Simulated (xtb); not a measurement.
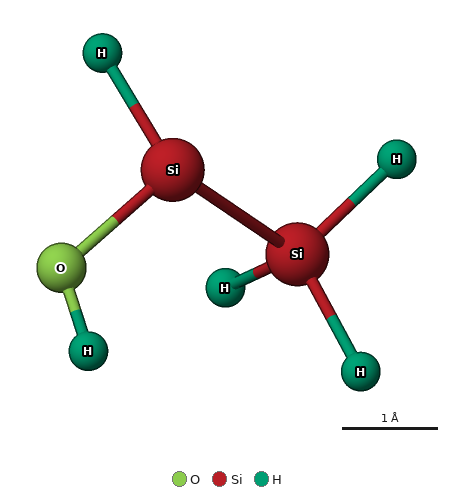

Fig. 1: The input geometry (ball-and-stick view, seen at a tilt).

**Run report: Si$_{2}$H$_{5}$O (charge −1), energy and gradient calculation**

Si$_{2}$H$_{5}$O, charge −1, computed with GFN0-xTB (xtb 6.7.1).

The geometry is that of the parent species in another charge or spin state. The geometry comes from this level: PBE0-D4/def2-TZVP.

Input (start.xyz):
```
8
start
O     -0.929000     0.938400    -1.717100
Si     0.090400     1.134000    -0.425000
Si     0.314200    -0.774200     0.917600
H     -1.805900     0.598400    -1.530300
H      1.378700     1.582300    -1.024400
H      1.190000    -0.426800     2.069000
H      0.883900    -1.960400     0.216700
H     -1.030200    -1.148700     1.437600
```

Machine: 1 thread of Intel Xeon @ 2.90GHz (Ice Lake), 16 GiB of memory available, shared host.

Command:
```bash
xtb start.xyz --gfn 0 -c -1 --grad > out.txt
```

What the program printed:
```
* xtb version 6.7.1
   ID    Z sym.   atoms
    1    8 O      1
    2   14 Si     2, 3
    3    1 H      4-8

           -------------------------------------------------
          |                Calculation Setup                |
           -------------------------------------------------

          program call               : xtb start.xyz --gfn 0 -c -1 --grad
          coordinate file            : start.xyz
          omp threads                :                     1

           -------------------------------------------------
          |                 G F N 0 - x T B                 |
           -------------------------------------------------

      * Hamiltonian:
        H0-scaling (s, p, d)           2.000000    2.486800    2.270000
        zeta-weighting                 1.000000
      * Dispersion:
        s8                             2.850000
        a1                             0.800000
        a2                             4.600000
        s9                             0.000000
      * Repulsion:
        kExp                           1.500000
        rExp                           1.000000
      * Coulomb:
        alpha                          0.000000
        third order                    atomic
        anisotropic                    false
      * Polar bond correction:
        rad-shift                      0.053700
        strength                      -0.012900
        en-exp                         3.484700
        en-scale                       0.509700

          ...................................................
          :                      SETUP                      :
          :.................................................:
          :  # basis functions                  34          :
          :  # atomic orbitals                  32          :
          :  # shells                           18          :
          :  # electrons                        20          :
          :  electronic temp.          300.0000000     K    :
          :  accuracy                    1.0000000          :
          :  -> integral cutoff          0.2500000E+02      :
          :  -> integral neglect         0.1000000E-07      :
          ...................................................
  Checking positiv definite overlap ...  done.

         #    Occupation            Energy/Eh            Energy/eV
      -------------------------------------------------------------
         1        2.0000           -0.6888505             -18.7446
       ...           ...                  ...                  ...
         4        2.0000           -0.5094436             -13.8627
         5        2.0000           -0.4740291             -12.8990
         6        2.0000           -0.4736560             -12.8888
         7        2.0000           -0.4559041             -12.4058
         8        2.0000           -0.4404583             -11.9855
         9        2.0000           -0.3930245             -10.6947
        10        2.0000           -0.3160380              -8.5998 (HOMO)
        11                         -0.2507877              -6.8243 (LUMO)
        12                         -0.2466298              -6.7111
        13                         -0.2387380              -6.4964
        14                         -0.2159834              -5.8772
        15                         -0.1838798              -5.0036
       ...                                ...                  ...
        32                          1.0486645              28.5356
      -------------------------------------------------------------
                  HL-Gap            0.0652503 Eh            1.7756 eV
             Fermi-level            0.0000000 Eh            0.0000 eV

 EHT (total)                   0 d,  0 h,  0 min,  0.002 sec
 EHT setup                      ...        0 min,  0.000 sec (  2.368%)
 Coordination number            ...        0 min,  0.000 sec (  1.278%)
 EEQ model density              ...        0 min,  0.000 sec (  2.367%)
 D4 Dispersion                  ...        0 min,  0.000 sec (  4.653%)
 Integral evaluation            ...        0 min,  0.001 sec ( 30.228%)
 Cholesky factorization         ...        0 min,  0.000 sec (  1.014%)
 Zeroth order Hamiltonian       ...        0 min,  0.000 sec ( 10.262%)
 Gradient calculation           ...        0 min,  0.001 sec ( 44.195%)

         :::::::::::::::::::::::::::::::::::::::::::::::::::::
         ::                     SUMMARY                     ::
         :::::::::::::::::::::::::::::::::::::::::::::::::::::
         :: total energy             -11.033048504691 Eh    ::
         :: gradient norm              0.030002942538 Eh/a0 ::
         :: HOMO-LUMO gap              1.775551652708 eV    ::
         ::.................................................::
         :: H0 energy                 -9.904837489310 Eh    ::
         :: repulsion energy           0.075637258306 Eh    ::
         :: electrostat energy        -1.201670627167 Eh    ::
         :: -> Gsolv                   0.000000000000 Eh    ::
         ::    -> Gsasa                0.000000000000 Eh    ::
         ::    -> Gshift               0.000000000000 Eh    ::
         :: dispersion energy         -0.002177646519 Eh    ::
         :: short-range corr.          0.000000000000 Eh    ::
         :: add. restraining           0.000000000000 Eh    ::
         :: total charge              -1.000000000000 e     ::
         :::::::::::::::::::::::::::::::::::::::::::::::::::::

           -------------------------------------------------
          |                Property Printout                |
           -------------------------------------------------

    * Orbital Energies and Occupations

         #    Occupation            Energy/Eh            Energy/eV
      -------------------------------------------------------------
         1        2.0000           -0.6888505             -18.7446
         2        2.0000           -0.6288426             -17.1117
         3        2.0000           -0.5721721             -15.5696
         4        2.0000           -0.5094436             -13.8627
         5        2.0000           -0.4740291             -12.8990
         6        2.0000           -0.4736560             -12.8888
         7        2.0000           -0.4559041             -12.4058
         8        2.0000           -0.4404583             -11.9855
         9        2.0000           -0.3930245             -10.6947
        10        2.0000           -0.3160380              -8.5998 (HOMO)
        11                         -0.2507877              -6.8243 (LUMO)
        12                         -0.2466298              -6.7111
        13                         -0.2387380              -6.4964
        14                         -0.2159834              -5.8772
        15                         -0.1838798              -5.0036
        16                         -0.1581306              -4.3030
        17                         -0.1148480              -3.1252
        18                         -0.1059785              -2.8838
        19                         -0.1034186              -2.8142
        20                         -0.0867166              -2.3597
        21                         -0.0741351              -2.0173
       ...                                ...                  ...
        32                          1.0486645              28.5356
      -------------------------------------------------------------
                  HL-Gap            0.0652503 Eh            1.7756 eV
             Fermi-level            0.0000000 Eh            0.0000 eV

     #   Z          covCN         q      C6AA      α(0)
     1   8 O        1.574    -0.938    34.727     7.967
     2  14 Si       2.615     0.401   204.484    30.647
     3  14 Si       3.662     0.338   143.265    22.141
     4   1 H        0.810     0.223     1.006     1.575
     5   1 H        0.910    -0.237    14.094     5.872
     6   1 H        0.911    -0.277    18.920     6.804
     7   1 H        0.910    -0.249    15.393     6.137
     8   1 H        0.910    -0.261    16.840     6.419

 Mol. C6AA /au·bohr⁶  :       2379.893163
 Mol. C8AA /au·bohr⁸  :      93286.973810
 Mol. α(0) /au        :         87.563433

Wiberg/Mayer (AO) data.
largest (>0.10) Wiberg bond orders for each atom

 ---------------------------------------------------------------------------
     #   Z sym  total        # sym  WBO       # sym  WBO       # sym  WBO
 ---------------------------------------------------------------------------
     1   8 O    2.227 --     2 Si   1.211     4 H    0.961
     2  14 Si   3.572 --     3 Si   1.317     1 O    1.211     5 H    0.898
     3  14 Si   3.989 --     2 Si   1.317     6 H    0.862     7 H    0.861
                             8 H    0.859
     4   1 H    0.999 --     1 O    0.961
     5   1 H    0.966 --     2 Si   0.898
     6   1 H    0.911 --     3 Si   0.862
     7   1 H    0.908 --     3 Si   0.861
     8   1 H    0.910 --     3 Si   0.859
 ---------------------------------------------------------------------------

Topologies differ in total number of bonds
Writing topology from bond orders to xtbtopo.mol

 dipole moment from electron density (au)
     X       Y       Z
  -0.8174  -1.7883   0.4594  total (Debye):    5.132

           -------------------------------------------------
          | TOTAL ENERGY              -11.033048504691 Eh   |
          | GRADIENT NORM               0.030002942538 Eh/α |
          | HOMO-LUMO GAP               1.775551652708 eV   |
           -------------------------------------------------

------------------------------------------------------------------------
------------------------------------------------------------------------
 total:
 *  cpu-time:     0 d,  0 h,  0 min,  0.010 sec
 * ratio c/w:     1.000 speedup
 SCF:
 *  cpu-time:     0 d,  0 h,  0 min,  0.002 sec
 * ratio c/w:     0.999 speedup
```

Standard error:
```
normal termination of xtb
```

Results in brief:

| quantity | value |
| --- | --- |
| outcome | converged |
| electrons treated | 20 |
| total energy | −11.033049 hartree |
| dispersion energy | −0.002178 hartree |
| basis functions | 34 |
| largest force | 1.040 eV/Å |
| HOMO | −8.60 eV |
| LUMO | −6.82 eV |
| peak memory | 0.07 GiB |
